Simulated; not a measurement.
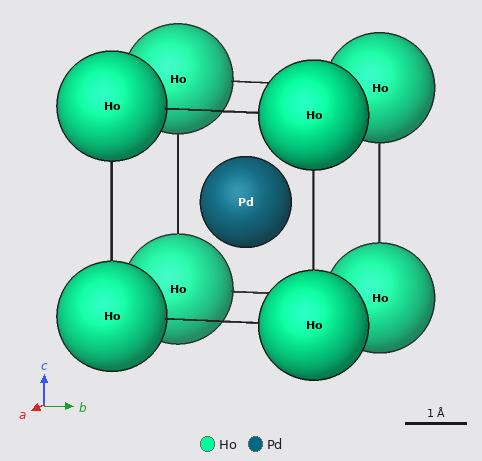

An orthographic spheres-only view of the structure, slightly off an axis. The parallelepiped is the conventional unit cell.

Which compound is drawn?

Answer. HoPd. The cell holds 1 Ho, 1 Pd, counting shared atoms by their share.

What kind of lattice is this?

Answer. Primitive cubic.

Which space group does it belong to?

Answer. Pm-3m (No. 221), with Ho on 1a and Pd on 1b.

What is the name of this structure type?

Answer. Caesium chloride (CsCl, B2) type.

The cell started as a structure type known for this compound. The cell was then strained or its atoms displaced on purpose. The program was used for an electronic-structure calculation on it.

The PBE+U single point behind this (2 atoms in its input) needed 9.6 s of wall time on 2 threads of Arm Neoverse V2, with a peak memory of 0.46 GiB. The host was shared, so the time is rough. The program was a development build.
